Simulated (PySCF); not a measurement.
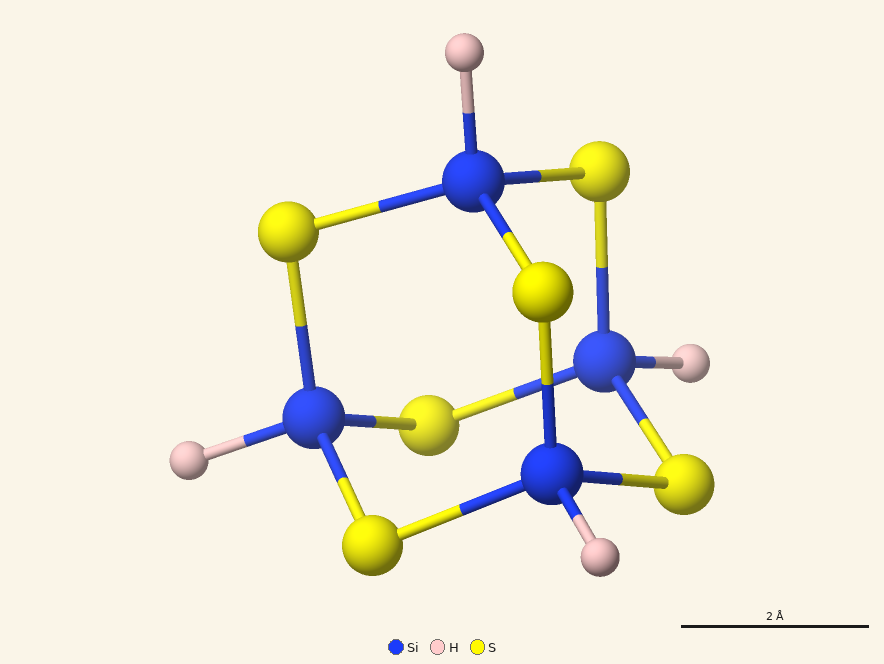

(Drawn from a calculation with PySCF.)

Ball-and-stick drawing of a structure.

> Count the atoms of each element.

H4S6Si4, 14 atoms: 4 hydrogen, 6 sulfur and 4 silicon.

> Describe its rings.

Independent rings (smallest set): 3 of 6 members.

The PBE0-D3(BJ)/def2-SVP geometry optimisation behind this (14 atoms in its input) needed 3.4 min (wall time) on 2 threads of Intel Xeon Platinum 8581C, with a peak memory of 1.4 GiB. The host was shared with other jobs.
